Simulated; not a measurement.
**GeNH4OF3: molecular dynamics (part 1 of 3)**

- system: GeNH4OF3
- method: RKS PBE0-D4/def2-SVP

It belongs to a series of runs on one base structure; here: dynamics from the highest image of the converged band. Figures and captions count atoms from 1; the log counts them from 0 in places.

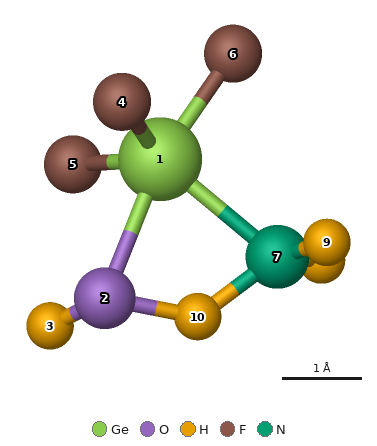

The starting structure (ball-and-stick view, seen at a tilt; atoms are numbered from 1 in the order of the input). Sticks mark near contacts. Bond lengths as drawn: F–Ge 1.72 to 1.74 Å, Ge–N 1.94 Å, Ge–O 1.98 Å, H–N 1.02 to 1.28 Å and H–O 0.97 to 1.23 Å.

**Input file**
```yaml
crystal:
  periodic: [false, false, false]
  atoms:
    - { symbol: Ge, position_ang: [0.209026, -0.327997, 0.027861] }
    - { symbol: O, position_ang: [0.39116, 0.199192, 1.927534] }
    - { symbol: H, position_ang: [-0.42351, 0.53141, 2.324899] }
    - { symbol: F, position_ang: [1.382266, 0.82782, -0.46299] }
    - { symbol: F, position_ang: [-1.459491, 0.126016, 0.135371] }
    - { symbol: F, position_ang: [0.050868, -1.158367, -1.496517] }
    - { symbol: "N", position_ang: [0.865051, -1.859661, 1.016158] }
    - { symbol: H, position_ang: [0.314856, -2.707623, 0.882775] }
    - { symbol: H, position_ang: [1.84151, -2.079519, 0.815436] }
    - { symbol: H, position_ang: [0.641063, -1.001369, 1.94447] }
basis:
  gaussian: { orbitals: def2-SVP }
hamiltonian:
  xc: pbe0
  dispersion: d4
md:
  timestep: 0.5
  n_steps: 200
  ensemble: nve
  temperature: 300.0
  initial_velocities: maxwell_boltzmann
  seed: 3851
```

Run as:
```bash
dft run input.yaml --threads 4 --pin off --max-ram 5120MiB --backend cpu --events-out ev --progress --plain --runs-dir out
```

**Output**
```
Engine: dft, aarch64-unknown-linux-gnu
Functional definition: PBE0
  parameter a = 0.25
  parameter kappa = 0.804
  parameter beta = 0.06672455060314922
  exchange = (1 - a)*pbe_x(kappa = kappa, mu = beta*pi^2/3) + a*exact_x
  correlation = pbe_c(beta = beta)
1273 factors; integrals over basis functions are off by at most 3.7e-4 eV
mean field evaluation 1: about -68230.0219 eV, gradient 7.5e1 eV
mean field evaluation 2: about -68222.5561 eV, gradient 1.0e2 eV
mean field evaluation 4: about -68239.1766 eV, gradient 2.9e0 eV
mean field evaluation 8: about -68239.2194 eV, gradient 1.0e-1 eV
mean field -68239.21938858 eV, -2507.7450583261 hartree, gradient 4.8e-5 eV, S^2 0.000000; 0 other end points of the search recorded, 0 dependent functions left out
the calculation of the forces begins
reference -68239.21941150 eV, -2507.7450591685 hartree; 39, 39 occupied and 83, 83 virtual orbitals, 1273 factors
md step     0: t =     0.00 fs  T =   300.0 K  F+E_penalty+E_count = -68239.38350231 eV  E_kin = 0.310224 eV  conserved = -68239.07327831 eV  (25 SCF iters)
these checks for a lower state are left out or cut short: starts, cluster_reference, orbital_swaps, neighbouring_geometries, increment
1273 factors; integrals over basis functions are off by at most 3.9e-4 eV
mean field evaluation 16: about -68239.1818 eV, gradient 1.3e0 eV
mean field -68239.21213531 eV, -2507.7447917735 hartree, gradient 1.8e-5 eV, S^2 0.000000; 0 other end points of the search recorded, 0 dependent functions left out
the calculation of the forces begins
reference -68239.21215828 eV, -2507.7447926174 hartree; 39, 39 occupied and 83, 83 virtual orbitals, 1273 factors
md step     1: t =     0.50 fs  T =   293.1 K  F+E_penalty+E_count = -68239.37611972 eV  E_kin = 0.303071 eV  conserved = -68239.07304901 eV  (30 SCF iters)
[... from here on the SCF iterations and repeated set-up lines of each step are left out, up to the last step ...]
md step     2: t =     1.00 fs  T =   274.9 K  F+E_penalty+E_count = -68239.35685687 eV  E_kin = 0.284270 eV  conserved = -68239.07258640 eV  (30 SCF iters)
md step     3: t =     1.50 fs  T =   252.1 K  F+E_penalty+E_count = -68239.33279682 eV  E_kin = 0.260697 eV  conserved = -68239.07209978 eV  (31 SCF iters)
md step     4: t =     2.00 fs  T =   231.9 K  F+E_penalty+E_count = -68239.31153013 eV  E_kin = 0.239770 eV  conserved = -68239.07175972 eV  (31 SCF iters)
md step     5: t =     2.50 fs  T =   219.3 K  F+E_penalty+E_count = -68239.29841112 eV  E_kin = 0.226747 eV  conserved = -68239.07166392 eV  (30 SCF iters)
md step     6: t =     3.00 fs  T =   215.8 K  F+E_penalty+E_count = -68239.29495678 eV  E_kin = 0.223126 eV  conserved = -68239.07183034 eV  (30 SCF iters)
md step     7: t =     3.50 fs  T =   218.9 K  F+E_penalty+E_count = -68239.29854858 eV  E_kin = 0.226351 eV  conserved = -68239.07219800 eV  (31 SCF iters)
md step     8: t =     4.00 fs  T =   223.2 K  F+E_penalty+E_count = -68239.30344906 eV  E_kin = 0.230822 eV  conserved = -68239.07262746 eV  (31 SCF iters)
md step     9: t =     4.50 fs  T =   222.6 K  F+E_penalty+E_count = -68239.30307281 eV  E_kin = 0.230152 eV  conserved = -68239.07292073 eV  (31 SCF iters)
md step    10: t =     5.00 fs  T =   213.0 K  F+E_penalty+E_count = -68239.29310089 eV  E_kin = 0.220209 eV  conserved = -68239.07289166 eV  (31 SCF iters)
md step    11: t =     5.50 fs  T =   195.1 K  F+E_penalty+E_count = -68239.27427052 eV  E_kin = 0.201780 eV  conserved = -68239.07249008 eV  (31 SCF iters)
md step    12: t =     6.00 fs  T =   175.1 K  F+E_penalty+E_count = -68239.25296423 eV  E_kin = 0.181062 eV  conserved = -68239.07190237 eV  (31 SCF iters)
md step    13: t =     6.50 fs  T =   161.3 K  F+E_penalty+E_count = -68239.23823977 eV  E_kin = 0.166751 eV  conserved = -68239.07148905 eV  (31 SCF iters)
md step    14: t =     7.00 fs  T =   159.4 K  F+E_penalty+E_count = -68239.23639086 eV  E_kin = 0.164860 eV  conserved = -68239.07153126 eV  (30 SCF iters)
md step    15: t =     7.50 fs  T =   169.0 K  F+E_penalty+E_count = -68239.24678043 eV  E_kin = 0.174780 eV  conserved = -68239.07200027 eV  (31 SCF iters)
md step    16: t =     8.00 fs  T =   183.4 K  F+E_penalty+E_count = -68239.26225702 eV  E_kin = 0.189669 eV  conserved = -68239.07258800 eV  (28 SCF iters)
md step    17: t =     8.50 fs  T =   194.1 K  F+E_penalty+E_count = -68239.27371190 eV  E_kin = 0.200752 eV  conserved = -68239.07296025 eV  (31 SCF iters)
md step    18: t =     9.00 fs  T =   195.5 K  F+E_penalty+E_count = -68239.27517505 eV  E_kin = 0.202211 eV  conserved = -68239.07296420 eV  (31 SCF iters)
md step    19: t =     9.50 fs  T =   187.3 K  F+E_penalty+E_count = -68239.26629434 eV  E_kin = 0.193636 eV  conserved = -68239.07265797 eV  (31 SCF iters)
md step    20: t =    10.00 fs  T =   173.5 K  F+E_penalty+E_count = -68239.25159561 eV  E_kin = 0.179379 eV  conserved = -68239.07221667 eV  (31 SCF iters)
md step    21: t =    10.50 fs  T =   160.5 K  F+E_penalty+E_count = -68239.23783502 eV  E_kin = 0.166007 eV  conserved = -68239.07182770 eV  (31 SCF iters)
md step    22: t =    11.00 fs  T =   154.2 K  F+E_penalty+E_count = -68239.23106482 eV  E_kin = 0.159440 eV  conserved = -68239.07162444 eV  (31 SCF iters)
md step    23: t =    11.50 fs  T =   157.4 K  F+E_penalty+E_count = -68239.23447547 eV  E_kin = 0.162810 eV  conserved = -68239.07166530 eV  (30 SCF iters)
md step    24: t =    12.00 fs  T =   169.7 K  F+E_penalty+E_count = -68239.24744367 eV  E_kin = 0.175515 eV  conserved = -68239.07192911 eV  (31 SCF iters)
md step    25: t =    12.50 fs  T =   187.2 K  F+E_penalty+E_count = -68239.26589076 eV  E_kin = 0.193573 eV  conserved = -68239.07231772 eV  (31 SCF iters)
md step    26: t =    13.00 fs  T =   204.3 K  F+E_penalty+E_count = -68239.28389100 eV  E_kin = 0.211219 eV  conserved = -68239.07267227 eV  (31 SCF iters)
md step    27: t =    13.50 fs  T =   216.0 K  F+E_penalty+E_count = -68239.29619817 eV  E_kin = 0.223371 eV  conserved = -68239.07282737 eV  (31 SCF iters)
md step    28: t =    14.00 fs  T =   220.6 K  F+E_penalty+E_count = -68239.30077824 eV  E_kin = 0.228069 eV  conserved = -68239.07270957 eV  (31 SCF iters)
md step    29: t =    14.50 fs  T =   219.9 K  F+E_penalty+E_count = -68239.29983699 eV  E_kin = 0.227413 eV  conserved = -68239.07242386 eV  (31 SCF iters)
md step    30: t =    15.00 fs  T =   218.5 K  F+E_penalty+E_count = -68239.29815075 eV  E_kin = 0.225936 eV  conserved = -68239.07221457 eV  (31 SCF iters)
md step    31: t =    15.50 fs  T =   219.6 K  F+E_penalty+E_count = -68239.29939643 eV  E_kin = 0.227122 eV  conserved = -68239.07227428 eV  (31 SCF iters)
md step    32: t =    16.00 fs  T =   223.1 K  F+E_penalty+E_count = -68239.30328885 eV  E_kin = 0.230721 eV  conserved = -68239.07256772 eV  (31 SCF iters)
md step    33: t =    16.50 fs  T =   225.5 K  F+E_penalty+E_count = -68239.30604624 eV  E_kin = 0.233189 eV  conserved = -68239.07285757 eV  (31 SCF iters)
md step    34: t =    17.00 fs  T =   223.3 K  F+E_penalty+E_count = -68239.30383839 eV  E_kin = 0.230941 eV  conserved = -68239.07289695 eV  (31 SCF iters)
md step    35: t =    17.50 fs  T =   216.4 K  F+E_penalty+E_count = -68239.29641950 eV  E_kin = 0.223804 eV  conserved = -68239.07261589 eV  (28 SCF iters)
md step    36: t =    18.00 fs  T =   208.9 K  F+E_penalty+E_count = -68239.28817050 eV  E_kin = 0.215995 eV  conserved = -68239.07217577 eV  (30 SCF iters)
md step    37: t =    18.50 fs  T =   206.8 K  F+E_penalty+E_count = -68239.28573371 eV  E_kin = 0.213877 eV  conserved = -68239.07185695 eV  (31 SCF iters)
md step    38: t =    19.00 fs  T =   214.7 K  F+E_penalty+E_count = -68239.29389512 eV  E_kin = 0.222041 eV  conserved = -68239.07185439 eV  (31 SCF iters)
md step    39: t =    19.50 fs  T =   232.6 K  F+E_penalty+E_count = -68239.31267530 eV  E_kin = 0.240522 eV  conserved = -68239.07215352 eV  (31 SCF iters)
md step    40: t =    20.00 fs  T =   256.1 K  F+E_penalty+E_count = -68239.33744000 eV  E_kin = 0.264852 eV  conserved = -68239.07258775 eV  (31 SCF iters)
md step    41: t =    20.50 fs  T =   278.8 K  F+E_penalty+E_count = -68239.36131564 eV  E_kin = 0.288338 eV  conserved = -68239.07297793 eV  (31 SCF iters)
md step    42: t =    21.00 fs  T =   294.7 K  F+E_penalty+E_count = -68239.37796276 eV  E_kin = 0.304756 eV  conserved = -68239.07320638 eV  (31 SCF iters)
md step    43: t =    21.50 fs  T =   300.1 K  F+E_penalty+E_count = -68239.38355885 eV  E_kin = 0.310354 eV  conserved = -68239.07320493 eV  (31 SCF iters)
md step    44: t =    22.00 fs  T =   295.0 K  F+E_penalty+E_count = -68239.37799120 eV  E_kin = 0.305048 eV  conserved = -68239.07294317 eV  (31 SCF iters)
md step    45: t =    22.50 fs  T =   283.2 K  F+E_penalty+E_count = -68239.36530966 eV  E_kin = 0.292839 eV  conserved = -68239.07247107 eV  (31 SCF iters)
md step    46: t =    23.00 fs  T =   271.6 K  F+E_penalty+E_count = -68239.35283733 eV  E_kin = 0.280875 eV  conserved = -68239.07196204 eV  (31 SCF iters)
md step    47: t =    23.50 fs  T =   267.7 K  F+E_penalty+E_count = -68239.34843682 eV  E_kin = 0.276784 eV  conserved = -68239.07165244 eV  (31 SCF iters)
md step    48: t =    24.00 fs  T =   275.8 K  F+E_penalty+E_count = -68239.35692212 eV  E_kin = 0.285239 eV  conserved = -68239.07168325 eV  (31 SCF iters)
md step    49: t =    24.50 fs  T =   295.9 K  F+E_penalty+E_count = -68239.37793730 eV  E_kin = 0.305936 eV  conserved = -68239.07200113 eV  (30 SCF iters)
md step    50: t =    25.00 fs  T =   323.2 K  F+E_penalty+E_count = -68239.40666532 eV  E_kin = 0.334217 eV  conserved = -68239.07244802 eV  (31 SCF iters)
md step    51: t =    25.50 fs  T =   351.3 K  F+E_penalty+E_count = -68239.43618598 eV  E_kin = 0.363286 eV  conserved = -68239.07289997 eV  (31 SCF iters)
md step    52: t =    26.00 fs  T =   373.5 K  F+E_penalty+E_count = -68239.45951416 eV  E_kin = 0.386228 eV  conserved = -68239.07328573 eV  (31 SCF iters)
md step    53: t =    26.50 fs  T =   384.4 K  F+E_penalty+E_count = -68239.47097283 eV  E_kin = 0.397475 eV  conserved = -68239.07349790 eV  (31 SCF iters)
md step    54: t =    27.00 fs  T =   381.6 K  F+E_penalty+E_count = -68239.46796851 eV  E_kin = 0.394598 eV  conserved = -68239.07337032 eV  (26 SCF iters)
md step    55: t =    27.50 fs  T =   368.0 K  F+E_penalty+E_count = -68239.45336433 eV  E_kin = 0.380557 eV  conserved = -68239.07280711 eV  (31 SCF iters)
md step    56: t =    28.00 fs  T =   352.5 K  F+E_penalty+E_count = -68239.43653629 eV  E_kin = 0.364555 eV  conserved = -68239.07198097 eV  (31 SCF iters)
md step    57: t =    28.50 fs  T =   347.2 K  F+E_penalty+E_count = -68239.43041189 eV  E_kin = 0.359051 eV  conserved = -68239.07136079 eV  (31 SCF iters)
md step    58: t =    29.00 fs  T =   360.7 K  F+E_penalty+E_count = -68239.44438499 eV  E_kin = 0.372981 eV  conserved = -68239.07140417 eV  (31 SCF iters)
md step    59: t =    29.50 fs  T =   392.2 K  F+E_penalty+E_count = -68239.47767703 eV  E_kin = 0.405541 eV  conserved = -68239.07213570 eV  (31 SCF iters)
md step    60: t =    30.00 fs  T =   431.3 K  F+E_penalty+E_count = -68239.51908129 eV  E_kin = 0.445997 eV  conserved = -68239.07308385 eV  (30 SCF iters)
md step    61: t =    30.50 fs  T =   464.4 K  F+E_penalty+E_count = -68239.55391183 eV  E_kin = 0.480239 eV  conserved = -68239.07367266 eV  (31 SCF iters)
md step    62: t =    31.00 fs  T =   482.5 K  F+E_penalty+E_count = -68239.57261783 eV  E_kin = 0.498976 eV  conserved = -68239.07364230 eV  (31 SCF iters)
md step    63: t =    31.50 fs  T =   485.2 K  F+E_penalty+E_count = -68239.57488335 eV  E_kin = 0.501728 eV  conserved = -68239.07315508 eV  (31 SCF iters)
md step    64: t =    32.00 fs  T =   478.6 K  F+E_penalty+E_count = -68239.56746861 eV  E_kin = 0.494878 eV  conserved = -68239.07259049 eV  (31 SCF iters)
md step    65: t =    32.50 fs  T =   470.4 K  F+E_penalty+E_count = -68239.55869393 eV  E_kin = 0.486458 eV  conserved = -68239.07223554 eV  (30 SCF iters, 3 dispersion substeps)
md step    66: t =    33.00 fs  T =   466.1 K  F+E_penalty+E_count = -68239.55411111 eV  E_kin = 0.481996 eV  conserved = -68239.07211556 eV  (31 SCF iters, 3 dispersion substeps)
md step    67: t =    33.50 fs  T =   467.8 K  F+E_penalty+E_count = -68239.55586697 eV  E_kin = 0.483774 eV  conserved = -68239.07209322 eV  (31 SCF iters, 3 dispersion substeps)
md step    68: t =    34.00 fs  T =   476.2 K  F+E_penalty+E_count = -68239.56450809 eV  E_kin = 0.492433 eV  conserved = -68239.07207488 eV  (30 SCF iters, 3 dispersion substeps)
md step    69: t =    34.50 fs  T =   491.5 K  F+E_penalty+E_count = -68239.58031035 eV  E_kin = 0.508208 eV  conserved = -68239.07210189 eV  (31 SCF iters, 3 dispersion substeps)
md step    70: t =    35.00 fs  T =   513.0 K  F+E_penalty+E_count = -68239.60275227 eV  E_kin = 0.530474 eV  conserved = -68239.07227807 eV  (31 SCF iters, 3 dispersion substeps)
md step    71: t =    35.50 fs  T =   538.1 K  F+E_penalty+E_count = -68239.62908920 eV  E_kin = 0.556440 eV  conserved = -68239.07264914 eV  (27 SCF iters, 3 dispersion substeps)
md step    72: t =    36.00 fs  T =   561.5 K  F+E_penalty+E_count = -68239.65378047 eV  E_kin = 0.580647 eV  conserved = -68239.07313384 eV  (30 SCF iters, 3 dispersion substeps)
md step    73: t =    36.50 fs  T =   576.7 K  F+E_penalty+E_count = -68239.66983007 eV  E_kin = 0.596305 eV  conserved = -68239.07352475 eV  (30 SCF iters, 3 dispersion substeps)
md step    74: t =    37.00 fs  T =   578.7 K  F+E_penalty+E_count = -68239.67198873 eV  E_kin = 0.598427 eV  conserved = -68239.07356194 eV  (31 SCF iters, 3 dispersion substeps)
md step    75: t =    37.50 fs  T =   568.1 K  F+E_penalty+E_count = -68239.66057252 eV  E_kin = 0.587472 eV  conserved = -68239.07310050 eV  (31 SCF iters, 3 dispersion substeps)
md step    76: t =    38.00 fs  T =   552.2 K  F+E_penalty+E_count = -68239.64331851 eV  E_kin = 0.571004 eV  conserved = -68239.07231479 eV  (30 SCF iters, 3 dispersion substeps)
md step    77: t =    38.50 fs  T =   542.3 K  F+E_penalty+E_count = -68239.63245050 eV  E_kin = 0.560748 eV  conserved = -68239.07170252 eV  (31 SCF iters, 3 dispersion substeps)
md step    78: t =    39.00 fs  T =   546.9 K  F+E_penalty+E_count = -68239.63726165 eV  E_kin = 0.565558 eV  conserved = -68239.07170319 eV  (30 SCF iters, 3 dispersion substeps)
md step    79: t =    39.50 fs  T =   566.2 K  F+E_penalty+E_count = -68239.65776872 eV  E_kin = 0.585498 eV  conserved = -68239.07227066 eV  (30 SCF iters, 3 dispersion substeps)
md step    80: t =    40.00 fs  T =   592.2 K  F+E_penalty+E_count = -68239.68530899 eV  E_kin = 0.612344 eV  conserved = -68239.07296476 eV  (30 SCF iters, 3 dispersion substeps)
md step    81: t =    40.50 fs  T =   614.5 K  F+E_penalty+E_count = -68239.70883114 eV  E_kin = 0.635402 eV  conserved = -68239.07342882 eV  (30 SCF iters, 3 dispersion substeps)
md step    82: t =    41.00 fs  T =   625.5 K  F+E_penalty+E_count = -68239.72038483 eV  E_kin = 0.646792 eV  conserved = -68239.07359333 eV  (29 SCF iters, 3 dispersion substeps)
md step    83: t =    41.50 fs  T =   622.0 K  F+E_penalty+E_count = -68239.71669208 eV  E_kin = 0.643192 eV  conserved = -68239.07349996 eV  (30 SCF iters, 3 dispersion substeps)
md step    84: t =    42.00 fs  T =   605.1 K  F+E_penalty+E_count = -68239.69884234 eV  E_kin = 0.625682 eV  conserved = -68239.07316037 eV  (30 SCF iters, 3 dispersion substeps)
md step    85: t =    42.50 fs  T =   579.7 K  F+E_penalty+E_count = -68239.67205043 eV  E_kin = 0.599435 eV  conserved = -68239.07261575 eV  (30 SCF iters, 3 dispersion substeps)
md step    86: t =    43.00 fs  T =   554.0 K  F+E_penalty+E_count = -68239.64484231 eV  E_kin = 0.572832 eV  conserved = -68239.07201070 eV  (30 SCF iters, 3 dispersion substeps)
md step    87: t =    43.50 fs  T =   536.9 K  F+E_penalty+E_count = -68239.62670982 eV  E_kin = 0.555153 eV  conserved = -68239.07155707 eV  (30 SCF iters, 3 dispersion substeps)
md step    88: t =    44.00 fs  T =   535.1 K  F+E_penalty+E_count = -68239.62478861 eV  E_kin = 0.553356 eV  conserved = -68239.07143301 eV  (29 SCF iters, 3 dispersion substeps)
md step    89: t =    44.50 fs  T =   550.6 K  F+E_penalty+E_count = -68239.64105084 eV  E_kin = 0.569337 eV  conserved = -68239.07171414 eV  (27 SCF iters, 3 dispersion substeps)
md step    90: t =    45.00 fs  T =   579.0 K  F+E_penalty+E_count = -68239.67113299 eV  E_kin = 0.598783 eV  conserved = -68239.07235040 eV  (31 SCF iters, 3 dispersion substeps)
md step    91: t =    45.50 fs  T =   611.2 K  F+E_penalty+E_count = -68239.70517991 eV  E_kin = 0.632009 eV  conserved = -68239.07317092 eV  (30 SCF iters, 3 dispersion substeps)
md step    92: t =    46.00 fs  T =   635.1 K  F+E_penalty+E_count = -68239.73067831 eV  E_kin = 0.656791 eV  conserved = -68239.07388744 eV  (30 SCF iters, 3 dispersion substeps)
md step    93: t =    46.50 fs  T =   641.1 K  F+E_penalty+E_count = -68239.73712587 eV  E_kin = 0.662996 eV  conserved = -68239.07413006 eV  (30 SCF iters, 3 dispersion substeps)
md step    94: t =    47.00 fs  T =   626.7 K  F+E_penalty+E_count = -68239.72168518 eV  E_kin = 0.648069 eV  conserved = -68239.07361649 eV  (30 SCF iters, 3 dispersion substeps)
md step    95: t =    47.50 fs  T =   600.2 K  F+E_penalty+E_count = -68239.69310015 eV  E_kin = 0.620652 eV  conserved = -68239.07244786 eV  (31 SCF iters, 3 dispersion substeps)
md step    96: t =    48.00 fs  T =   578.7 K  F+E_penalty+E_count = -68239.66964441 eV  E_kin = 0.598386 eV  conserved = -68239.07125881 eV  (31 SCF iters, 3 dispersion substeps)
md step    97: t =    48.50 fs  T =   578.8 K  F+E_penalty+E_count = -68239.66936986 eV  E_kin = 0.598506 eV  conserved = -68239.07086387 eV  (31 SCF iters, 3 dispersion substeps)
md step    98: t =    49.00 fs  T =   605.9 K  F+E_penalty+E_count = -68239.69811452 eV  E_kin = 0.626545 eV  conserved = -68239.07156905 eV  (31 SCF iters, 3 dispersion substeps)
md step    99: t =    49.50 fs  T =   650.0 K  F+E_penalty+E_count = -68239.74503812 eV  E_kin = 0.672134 eV  conserved = -68239.07290366 eV  (29 SCF iters, 3 dispersion substeps)
md step   100: t =    50.00 fs  T =   691.9 K  F+E_penalty+E_count = -68239.78949464 eV  E_kin = 0.715434 eV  conserved = -68239.07406083 eV  (30 SCF iters, 3 dispersion substeps)
md step   101: t =    50.50 fs  T =   714.3 K  F+E_penalty+E_count = -68239.81313152 eV  E_kin = 0.738641 eV  conserved = -68239.07449002 eV  (29 SCF iters, 3 dispersion substeps)
md step   102: t =    51.00 fs  T =   710.2 K  F+E_penalty+E_count = -68239.80854516 eV  E_kin = 0.734422 eV  conserved = -68239.07412338 eV  (30 SCF iters, 3 dispersion substeps)
md step   103: t =    51.50 fs  T =   684.2 K  F+E_penalty+E_count = -68239.78074336 eV  E_kin = 0.707495 eV  conserved = -68239.07324870 eV  (30 SCF iters, 3 dispersion substeps)
md step   104: t =    52.00 fs  T =   648.6 K  F+E_penalty+E_count = -68239.74296141 eV  E_kin = 0.670686 eV  conserved = -68239.07227545 eV  (31 SCF iters, 3 dispersion substeps)
md step   105: t =    52.50 fs  T =   617.7 K  F+E_penalty+E_count = -68239.71033264 eV  E_kin = 0.638782 eV  conserved = -68239.07155017 eV  (31 SCF iters, 3 dispersion substeps)
md step   106: t =    53.00 fs  T =   602.5 K  F+E_penalty+E_count = -68239.69432936 eV  E_kin = 0.623058 eV  conserved = -68239.07127174 eV  (30 SCF iters, 3 dispersion substeps)
md step   107: t =    53.50 fs  T =   607.3 K  F+E_penalty+E_count = -68239.69944807 eV  E_kin = 0.627962 eV  conserved = -68239.07148567 eV  (28 SCF iters, 3 dispersion substeps)
```

Cost: the PBE0-D4/def2-SVP dynamics run behind this (10 atoms in its input) needed 7.8 min on 4 threads of Arm Neoverse V1, with a peak memory of 0.33 GiB. The host was shared, so the time is rough. The program was a development build.
